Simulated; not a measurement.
# Alloy of ZrS2 and ZrSe2 (8 of 18 S sites exchanged), 27 atoms

How does this alloy cell relax, and what gap do PBEsol and HSE06 give?

Method: density functional theory, PAW datasets, plane waves.

**1. The system as built**

27 atoms (9 Zr, 10 S, 8 Se); a = 11.039 Å, b = 11.039 Å, c = 18.000 Å, α = 90.00°, β = 90.00°, γ = 120.00°. All atoms were shaken off their sites by about 0.02 Å along each axis.

Steps to follow: (2) PBEsol cell relaxation at a 3×3×1 mesh, on 1 × NVIDIA H100 80GB HBM3 with 4 threads of AMD EPYC 7R13; (3) HSE06 single point at a 2×2×1 mesh, on 1 × NVIDIA H100 80GB HBM3 with 4 threads of AMD EPYC 7R13.

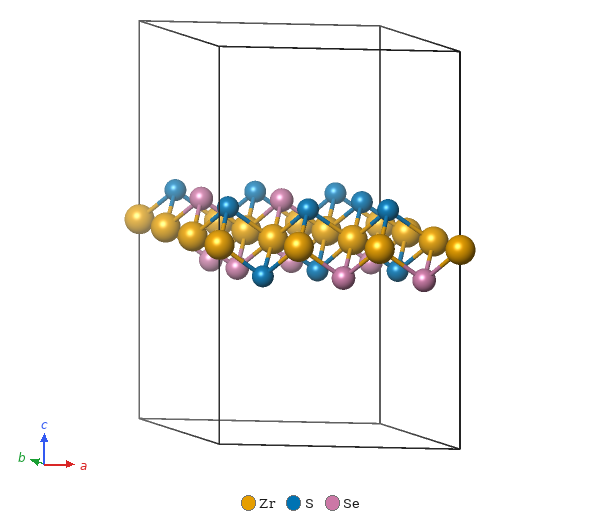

The starting cell, seen slightly off an axis (zirconium amber, sulfur blue, selenium pink). Atoms on faces are repeated.

**2. PBEsol relaxation of the cell and the positions**

The input, in.yaml:

```yaml
crystal:
  lattice:
    - [11.038577, 0.000000, 0.000000]
    - [-5.519289, 9.559689, 0.000000]
    - [0.000000, 0.000000, 18.000000]
  atoms:
    - { symbol: Zr, position: [0.001549, 0.998857, 0.501205] }
    - { symbol: Zr, position: [0.001409, 0.333149, 0.500933] }
    - { symbol: Zr, position: [0.999346, 0.665012, 0.501658] }
    - { symbol: Zr, position: [0.330712, 0.998927, 0.500041] }
    - { symbol: Zr, position: [0.335278, 0.334556, 0.498377] }
    - { symbol: Zr, position: [0.334193, 0.667056, 0.499064] }
    - { symbol: Zr, position: [0.668106, 0.002990, 0.499017] }
    - { symbol: Zr, position: [0.665395, 0.332478, 0.500577] }
    - { symbol: Zr, position: [0.666515, 0.665264, 0.501802] }
    - { symbol: S, position: [0.109473, 0.218278, 0.583125] }
    - { symbol: S, position: [0.114136, 0.890001, 0.582871] }
    - { symbol: S, position: [0.442575, 0.220562, 0.581716] }
    - { symbol: S, position: [0.445094, 0.888750, 0.583221] }
    - { symbol: S, position: [0.776232, 0.224288, 0.584135] }
    - { symbol: S, position: [0.777845, 0.557529, 0.582635] }
    - { symbol: S, position: [0.778506, 0.889666, 0.583472] }
    - { symbol: S, position: [0.217481, 0.107694, 0.417570] }
    - { symbol: S, position: [0.556638, 0.445935, 0.415069] }
    - { symbol: S, position: [0.889008, 0.445053, 0.418198] }
    - { symbol: Se, position: [0.110969, 0.557005, 0.582983] }
    - { symbol: Se, position: [0.443600, 0.553460, 0.583686] }
    - { symbol: Se, position: [0.222888, 0.443567, 0.417016] }
    - { symbol: Se, position: [0.223047, 0.776102, 0.416143] }
    - { symbol: Se, position: [0.553226, 0.111158, 0.417460] }
    - { symbol: Se, position: [0.559286, 0.780214, 0.417059] }
    - { symbol: Se, position: [0.888779, 0.112647, 0.416035] }
    - { symbol: Se, position: [0.889125, 0.779773, 0.417806] }
kpoints:
  mp_grid: { grid: [3, 3, 1] }
hamiltonian:
  xc: pbesol
scf:
  occupations: { method: fermi_dirac, width: 0.01 }
relax:
  f_tol: 0.03
  max_steps: 80
  escape_saddle: false
  adjacent_minimum: "off"
  cell: { fix: [c, alpha, beta] }
output:
  forces: true
  eigenvalues: true
  populations: true
```

The run is started by

```sh
$ dft run in.yaml --threads 4 --pin off --max-ram 61750MiB --runs-dir r --events-out ev --progress --plain --backend cuda --devices 0, --max-vram 37GiB
```

What it wrote:

```text
Pseudopotentials: kind: paw
Functional definition: PBEsol
  exchange = pbesol_x
  correlation = pbesol_c
concurrent solve slots: 3 of 4 are kept, ahead of what memory takes: no pass of the eigensolver takes more rounds on 3
Crystal: 27 atoms, lattice volume = 1899.457 Å³
Basis set: ecut = 420 eV, 37153 PW (Γ), exchange–correlation on 150×150×250 points (8 copies of the dense FFT grid, shifted against one another)
Bands: 178, of which v1, the nominal top of the filled ones, is band 148 counted from 1 (147 counted from 0)
Symmetry: 1 space group operations
Space group: P1 (ITA 1), of the structure as read, at distance tolerance 1.2e-4 Å
k-points: 5 of 9 (time reversal used)
Non-local potential: Zr, projectors of the file, l = 0: 3, l = 1: 2, l = 2: 2, l = 3: 2
Non-local potential: S, projectors of the file, l = 0: 2, l = 1: 2, l = 2: 2
Non-local potential: Se, projectors of the file, l = 0: 2, l = 1: 2, l = 2: 3, l = 3: 1
PAW form: soft (Blöchl's): semilocal exchange-correlation on the pseudo side does not see the compensation charge
PAW frozen core: Zr, regenerated for the run's functional, and the local potential with it (the file was generated under x = pbe(κ = 0.804, μ = 0.2195149727645171), c = pbe(β = 0.06672455060314922))
PAW frozen core: S, regenerated for the run's functional, and the local potential with it (the file was generated under x = pbe(κ = 0.804, μ = 0.2195149727645171), c = pbe(β = 0.06672455060314922))
PAW frozen core: Se, regenerated for the run's functional, and the local potential with it (the file was generated under x = pbe(κ = 0.804, μ = 0.2195149727645171), c = pbe(β = 0.06672455060314922))
PAW one-centre angular grid: Zr, 590 points (default); XC on 64 Gauss nodes
PAW one-centre angular grid: S, 110 points (default); XC on 64 Gauss nodes
PAW one-centre angular grid: Se, 590 points (default); XC on 64 Gauss nodes
Initial density: superposition of atomic densities (neutral atoms: chi_scale 0, normalization atom), corrected by the library's trained network
Initial wavefunctions: pseudopotential atomic-orbital guess
Functional: x = pbesol(κ = 0.804, μ = 0.12345679012345678), c = pbesol(β = 0.046)
SCF iter   1: F=—  HF=-89438.769844 eV  |F-HF|=—  |Δ(HF+E_count)|=         —  Δρ=2.63e-3  dr2=2.67e-1  ethr=1.77e-3  ⟨swp⟩=6.8  Hψ=3334  notcnv=0  defer=56
preconditioner: auto → Resta (q_TF=auto, 2.001 Å⁻¹)  ε∞=3.0  [insulator: Δε(μ)=0.689 eV  Ē_g=7.261 eV  σ=0.010 eV  W_gap=1.00  n_scr=250 (ndim 8)  ℏωp=10.2 eV  f_vac=0.645  D(μ)=0.00/eV (n_scr^D=0)  ε∞_Penn≈3.0  vacuum switching on, ρ_ref=3.8e-3 e/Å³]
SCF iter   2: F=—  HF=-89438.722148 eV  |F-HF|=—  |Δ(HF+E_count)|=   4.77e-2  Δρ=1.03e-3  dr2=3.79e-2  ethr=9.03e-5  ⟨swp⟩=3.0  Hψ=1408  notcnv=0  defer=115
SCF iter   3: F=—  HF=-89438.718565 eV  |F-HF|=—  |Δ(HF+E_count)|=   3.58e-3  Δρ=5.55e-4  dr2=5.74e-3  ethr=1.28e-5  ⟨swp⟩=2.4  Hψ=1234  notcnv=0  defer=115
SCF iter   4: F=—  HF=-89438.721176 eV  |F-HF|=—  |Δ(HF+E_count)|=   2.61e-3  Δρ=2.21e-4  dr2=3.01e-3  ethr=1.94e-6  ⟨swp⟩=2.0  Hψ=1158  notcnv=0  defer=115
SCF iter   5: F=—  HF=-89438.721542 eV  |F-HF|=—  |Δ(HF+E_count)|=   3.66e-4  Δρ=7.53e-5  dr2=2.07e-4  ethr=1.02e-6  ⟨swp⟩=2.0  Hψ=1033  notcnv=0  defer=115
SCF iter   6: F=—  HF=-89438.721243 eV  |F-HF|=—  |Δ(HF+E_count)|=   2.99e-4  Δρ=2.96e-5  dr2=1.61e-5  ethr=6.99e-8  ⟨swp⟩=2.8  Hψ=1072  notcnv=0  defer=115
SCF iter   7: F=—  HF=-89438.720786 eV  |F-HF|=—  |Δ(HF+E_count)|=   4.57e-4  Δρ=9.11e-6  dr2=3.59e-6  ethr=5.44e-9  ⟨swp⟩=2.8  Hψ=1719  notcnv=0  defer=115
SCF iter   8: F=—  HF=-89438.720786 eV  |F-HF|=—  |Δ(HF+E_count)|=   2.35e-7  Δρ=3.66e-6  dr2=4.72e-7  ethr=1.21e-9  ⟨swp⟩=2.0  Hψ=1358  notcnv=0  defer=115
SCF iter   9: F=—  HF=-89438.720787 eV  |F-HF|=—  |Δ(HF+E_count)|=   7.24e-7  Δρ=1.57e-6  dr2=1.59e-7  ethr=3.38e-11  ⟨swp⟩=18.0  Hψ=4331  notcnv=0
SCF iter  10: F=-89438.720787 eV  HF=-89438.720787 eV  |F-HF|=1.98e-8  |Δ(HF+E_count)|=   1.18e-7  Δρ=5.42e-7  dr2=1.16e-8  ethr=3.38e-11  ⟨swp⟩=4.0  Hψ=2629  notcnv=0
SCF 1 converged in 10 iterations: F = -89438.720787 eV  dr2 = 1.16e-8
relax step   1: F+E_penalty+E_count = -89438.72078717 eV  Δ(F+E_penalty+E_count) = +0.000e0 eV  max|allowed force component| = 1.877e0 eV/Å  Δτ_max = 0.0000 Å  P = +0.296 GPa  Ω = 1899.457 Å³  fix = [c, alpha, beta]  reactions: c +0.356 GPa; alpha -0.031, beta -0.019 GPa/rad  (10 SCF iters, dr2 threshold 1.00e-7 eV, accepted)
[... 15 lines left out ...]
relax step   2: F+E_penalty+E_count = -89439.42830986 eV  Δ(F+E_penalty+E_count) = -7.075e-1 eV  max|allowed force component| = 6.372e-1 eV/Å  Δτ_max = 0.1999 Å  P = -0.277 GPa  Ω = 1905.090 Å³  energy of the carried Pulay correction = -2.029e-4 eV  fix = [c, alpha, beta]  reactions: c -0.406 GPa; alpha +0.020, beta +0.007 GPa/rad  (9 SCF iters, dr2 threshold 2.70e-6 eV, accepted)
[... 4 lines left out ...]
relax step   3: F+E_penalty+E_count = -89439.61612154 eV  Δ(F+E_penalty+E_count) = -1.878e-1 eV  max|allowed force component| = 1.282e-1 eV/Å  Δτ_max = 0.0727 Å  P = +0.115 GPa  Ω = 1898.325 Å³  energy of the carried Pulay correction = +4.083e-5 eV  fix = [c, alpha, beta]  reactions: c +0.153 GPa; alpha +0.016, beta +0.009 GPa/rad  (8 SCF iters, dr2 threshold 2.70e-6 eV, accepted)
[... 12 lines left out ...]
relax step   4: F+E_penalty+E_count = -89439.62500647 eV  Δ(F+E_penalty+E_count) = -8.885e-3 eV  max|allowed force component| = 1.655e-2 eV/Å  Δτ_max = 0.0243 Å  P = +0.012 GPa  Ω = 1898.584 Å³  energy of the carried Pulay correction = +3.146e-5 eV  fix = [c, alpha, beta]  reactions: c +0.010 GPa; alpha -0.007, beta -0.000 GPa/rad  (6 SCF iters, dr2 threshold 1.03e-6 eV, accepted)
[... 12 lines left out ...]
relax step   5: F+E_penalty+E_count = -89439.62498486 eV  Δ(F+E_penalty+E_count) = +2.161e-5 eV  max|allowed force component| = 1.664e-2 eV/Å  Δτ_max = 0.0000 Å  P = +0.012 GPa  Ω = 1898.584 Å³  fix = [c, alpha, beta]  reactions: c +0.010 GPa; alpha -0.007, beta -0.000 GPa/rad  stress off target by 2.40e-2 GPa on what of the cell is left free  SCF on the basis re-selected at this cell (its energy [...]
SCF converged after 7 iterations
Free energy (F): -89439.624985 eV
Harris-Foulkes:  -89439.624985 eV  (|F-HF|=2.43e-8)
Internal energy: -89439.624985 eV  (E = F + TS)
E sigma→0 (E₀):  -89439.624985 eV
Fermi energy:    -0.885521 eV
--- Per-component energies (eV) ---
  E_band       = -7134.935501
  E_kinetic    = 5018.178801
  E_local      = -155165.177044  (includes V_loc(G=0)·N_el)
  E_nonlocal   = -3742.283906
  E_hartree    = 74581.057228
  E_xc         = -3239.508173
  E_vxc        = -3380.117964  (∫ρ·V_xc dr)
  E_paw        = -46876.172054  (= ΣΔE_a)
  E_vpaw       = 972.355848  (= ΣTr[D̂ρ^β])
  E_aug_tail   = -0.004590  (compensation charges beyond the density's cutoff)
  E_ewald      = 39974.106171
  E_core_change = 10.178580  (= ΣΔE_core)
  E_smearing   = -0.000000  (= −TS)
  E_closure    = -0.000000  (closes the sum)
  Σ components = -89439.624985   (vs F -89439.624985, Δ=0.00e0)
--- Forces (eV/Å), atoms counted from 1 ---
  atom   1  Zr    -0.00453663     0.00307912     0.00944252
  atom   2  Zr     0.00203097     0.00225581    -0.00361473
  atom   3  Zr     0.00065390     0.00413465    -0.00882153
  atom   4  Zr    -0.00496252     0.00044892     0.00473415
  atom   5  Zr    -0.00786573     0.00217962    -0.00788845
  atom   6  Zr     0.00502818    -0.00437988    -0.00642937
  atom   7  Zr     0.00645015    -0.01081636     0.01359415
  atom   8  Zr     0.00012748     0.01291139    -0.00359446
  atom   9  Zr    -0.00532389    -0.00154005    -0.00363438
  atom  10  S     -0.00394768    -0.01414489     0.00265091
  atom  11  S     -0.00773115     0.00257394     0.00030507
  atom  12  S      0.00315199    -0.00442847     0.00274669
  atom  13  S     -0.00141680     0.01464037     0.00512612
  atom  14  S      0.00085623    -0.00860277     0.00661295
  atom  15  S     -0.00009253     0.00065522     0.00855148
  atom  16  S      0.00497757     0.00316728    -0.00061130
  atom  17  S      0.01308573     0.00626774     0.00470710
  atom  18  S     -0.00947643    -0.00025768    -0.00052033
  atom  19  S      0.00598385    -0.00575431    -0.00436104
  atom  20  Se     0.00312894     0.00648402     0.00653429
  atom  21  Se    -0.00675077     0.01663751     0.00825788
  atom  22  Se     0.00691541     0.00858462    -0.01040897
  atom  23  Se     0.00201069    -0.01334060    -0.00341642
  atom  24  Se    -0.00310658     0.00054902    -0.01288717
  atom  25  Se    -0.00495780    -0.01148555    -0.00739188
  atom  26  Se     0.00180032     0.00422992    -0.00396901
  atom  27  Se     0.00396721    -0.01404863     0.00428919
  max |Σ_I F_I| component: 3.44e-6 eV/Å
--- Stress (GPa, compression-positive) ---
        0.003329       0.002703      -0.003054
        0.002703       0.023657       0.005822
       -0.003054       0.005822       0.009645
  P = ⅓ Tr σ = 0.0122 GPa (0.122 kbar)
--- Band table (eV; the first three rows and the last of 5) ---
  k-point 0: bands = [... 136 lower levels ..., "-2.4105", "-2.3726", "-2.3389", "-2.3165", "-2.3051", "-2.2629", "-2.2508", "-2.2325", "-2.1515", "-2.1368", "-1.2492", "-1.1979", "-0.4564", "-0.4461", "-0.3997", "-0.3767", "-0.3441", "-0.3341", "0.0583", "0.0638", "0.8355", "0.8409", "0.8456", "1.4466", ... 18 higher levels ...]
[... 3 lines left out ...]
--- Relaxed structure (4 steps of the walk, 4 accepted, 1 SCFs on fresh bases) ---
  F+E_penalty+E_count = -89439.62498486 eV   max|allowed force component| = 1.664e-2 eV/Å   (the final SCF, on the basis selected at the relaxed cell)
  cell:  # Å, volume = 1898.5844 Å³
    - [11.039688426942645, -0.0008997551695870735, -3.0235706892600255e-115]
    - [-5.520623924428777, 9.554787702306946, 6.015637397533994e-115]
    - [-4.930370319170709e-115, 8.480331785593288e-115, 18.0]
  atoms:
    - { symbol: Zr, position: [0.0023280440540216496, 1.0014681699394519, 0.5029310139697467] }
    - { symbol: Zr, position: [-0.0022873230888670326, 0.331913808496892, 0.502153890551069] }
[... 25 atoms left out; the next input holds them all, rounded ...]
--- Löwdin populations: 27 sites ---
  site symbol       q [e]
     0     Zr     11.2683
     1     Zr     11.2802
     2     Zr     11.2904
     3     Zr     11.2699
     4     Zr     11.2636
     5     Zr     11.3084
     6     Zr     11.2802
     7     Zr     11.2551
     8     Zr     11.2852
     9      S      6.3129
    10      S      6.3108
    11      S      6.3098
    12      S      6.3029
    13      S      6.3067
    14      S      6.3012
    15      S      6.3148
    16      S      6.2969
    17      S      6.3059
    18      S      6.3046
    19     Se     16.2748
    20     Se     16.2816
    21     Se     16.2770
    22     Se     16.2720
    23     Se     16.2805
    24     Se     16.2671
    25     Se     16.2698
    26     Se     16.2694
  spilling = 0.004190 (of n_electrons = 296.000000)
```

Wall time 28 s (1 × NVIDIA H100 80GB HBM3 with 4 threads of AMD EPYC 7R13, shared host); peak host memory 1.8 GiB.

Step by step (solves on a freshly chosen basis count as rows, and their energies jump a little):

| accepted step | energy change (eV) | largest force component (eV/Å) | SCF cycles | pressure (GPa) |
| --- | --- | --- | --- | --- |
| 1 | 0.000 | 1.877 | 10 | 0.30 |
| 2 | -0.708 | 0.637 | 9 | -0.28 |
| 3 | -0.895 | 0.128 | 8 | 0.12 |
| 4 | -0.904 | 0.017 | 6 | 0.01 |
| 5 | -0.904 | 0.017 | 7 | 0.01 |

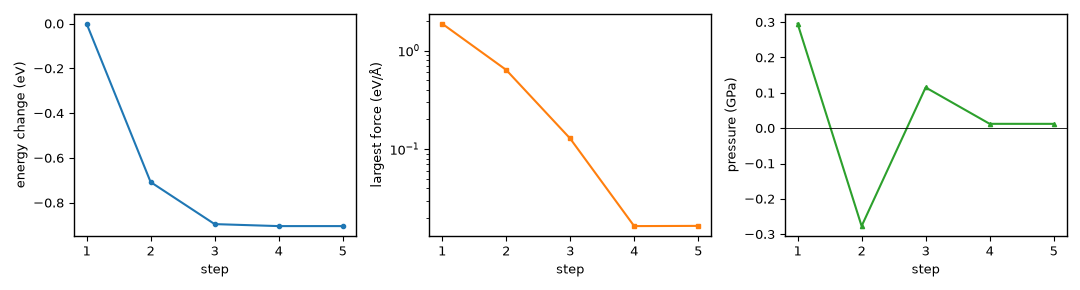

Energy, largest force component and pressure along the relaxation.

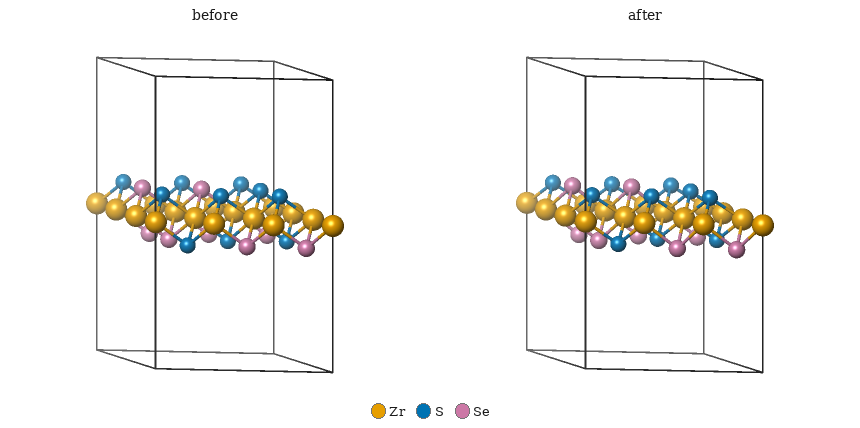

Before and after, at one scale.

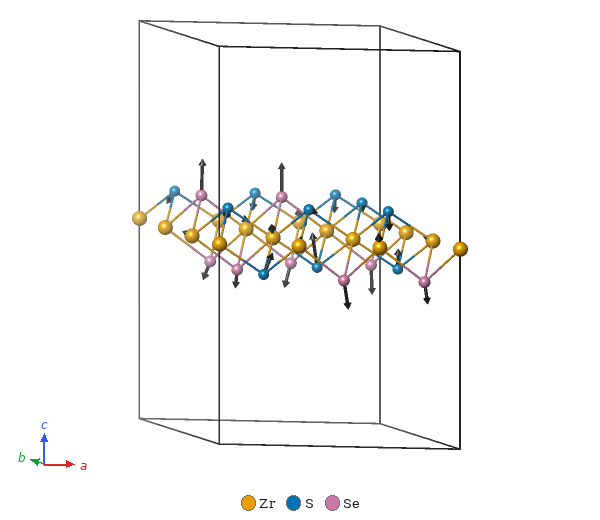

The relaxed cell; black arrows show the larger shifts of the atoms, drawn 12 times longer.

|  | before | after | change |
| --- | --- | --- | --- |
| a (Å) | 11.039 | 11.040 | +0.01 % |
| b (Å) | 11.039 | 11.035 | -0.03 % |
| c (Å) | 18.000 | 18.000 | +0.00 % |
| volume (Å³/atom) | 70.350 | 70.318 | -0.05 % |

Spacing of the frontier levels at a 3×3×1 mesh: 0.64 eV (-1.198 to -0.556 eV).

The top filled level lies 5.87 eV and the lowest empty level 5.23 eV below the vacuum level.

[end of part 1 of 2]
